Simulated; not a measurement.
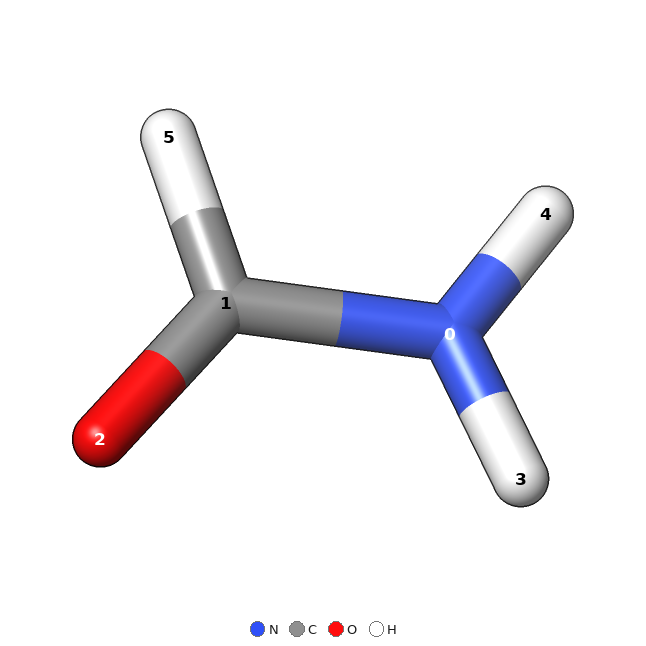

The picture shows the input geometry. Atoms are numbered from 0, in the order of the input.

Input:

```yaml
crystal:
  periodic: [false, false, false]
  atoms:
    - {symbol: N, position_ang: [0.142541, -0.601747, -0.340752]}
    - {symbol: C, position_ang: [-0.127118, 0.550939, 0.310051]}
    - {symbol: O, position_ang: [-1.220506, 0.892088, 0.687507]}
    - {symbol: H, position_ang: [-0.607358, -1.242670, -0.538893]}
    - {symbol: H, position_ang: [1.075508, -0.830046, -0.630613]}
    - {symbol: H, position_ang: [0.779133, 1.167336, 0.466599]}
basis:
  gaussian: {orbitals: "6-31G*"}
magnetization: {spin_polarized: true, initial_magnetization: 0}
hamiltonian: {xc: {name: revPBE}}
md: {timestep: 2 fs, n_steps: 50, ensemble: nve, temperature: 1500, initial_velocities: maxwell_boltzmann, seed: 67}
```

Command:

```sh
dft run in.yaml --threads 2 --pin off --events-out ev --progress --plain --max-ram 4352MiB
```

Output (its end):

```
mean field -4621.24743567 eV, -169.8277108668 hartree, gradient 1.8e-5 eV, S^2 0.000000; 1 other end points of the search recorded, 0 dependent functions left out
the calculation of the forces begins
reference -4621.24745592 eV, -169.8277116111 hartree; 12, 12 occupied and 39, 39 virtual orbitals, 614 factors
md step    50: t =   100.00 fs  T =  1075.9 K  F+E_penalty+E_count = -4621.24743567 eV  E_kin = 0.556296 eV  conserved = -4620.69113975 eV  (30 SCF iters)
Total energy: -4621.24745592 eV, -169.8277116111 hartree
Atom 0 at     0.217696    -0.695263    -0.297752 Å, force     0.222719    -0.438433    -1.628587 eV/Å
Atom 1 at    -0.169418     0.528934     0.270770 Å, force    -1.825377     1.544513     0.325449 eV/Å
Atom 2 at    -1.254388     0.980712     0.725960 Å, force     1.445098    -2.044030    -0.881738 eV/Å
Atom 3 at    -0.421727    -1.397663    -0.752078 Å, force    -0.166670     1.001457     1.130606 eV/Å
Atom 4 at     1.007349    -0.610344    -0.990563 Å, force    -0.476438     0.243825     1.181700 eV/Å
Atom 5 at     0.659131     1.257681     0.299935 Å, force     0.800667    -0.307331    -0.127431 eV/Å
Dipole moment:     0.466899    -0.353120    -0.536249 e Å
```

Self-consistency was reached.
